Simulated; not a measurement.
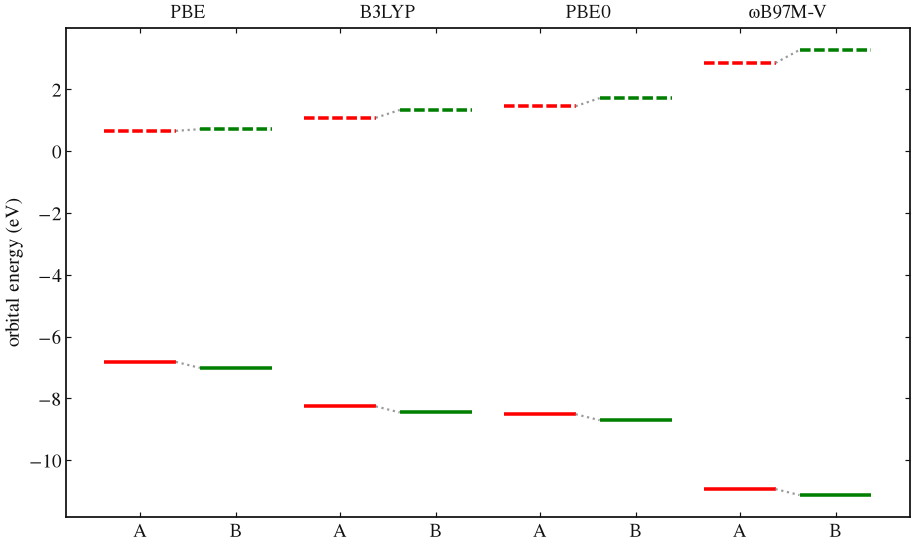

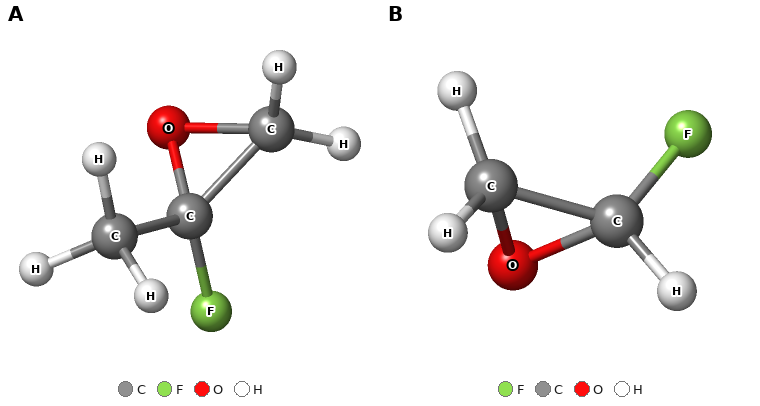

One change: A, C₃H₅FO (SMILES C[C@]1(F)CO1), becomes B, C₂H₃FO (SMILES F[C@H]1CO1). CH₃ on C is replaced by H. HOMO (solid) and LUMO (dashed) computed in def2-TZVPP at PBE0-D4/def2-TZVP geometries, both minima by their frequencies, gas phase. Empty levels above zero depend strongly on the basis.

> What does the change do to HOMO and LUMO?

PBE: the HOMO falls by 0.19 eV, the LUMO rises by 0.05 eV, and the separation goes from 7.48 to 7.72 eV. B3LYP: the HOMO falls by 0.20 eV, the LUMO rises by 0.25 eV, and the separation goes from 9.34 to 9.79 eV. PBE0: the HOMO falls by 0.19 eV, the LUMO rises by 0.26 eV, and the separation goes from 9.97 to 10.42 eV. ωB97M-V: the HOMO falls by 0.19 eV, the LUMO rises by 0.42 eV, and the separation goes from 13.79 to 14.40 eV.

> Do the functionals agree on the effect?

They agree on the direction for both levels; the HOMO shift lies between −0.20 and −0.19 eV and the LUMO shift between 0.05 and 0.42 eV, while the separations themselves differ by up to 6.7 eV between functionals.
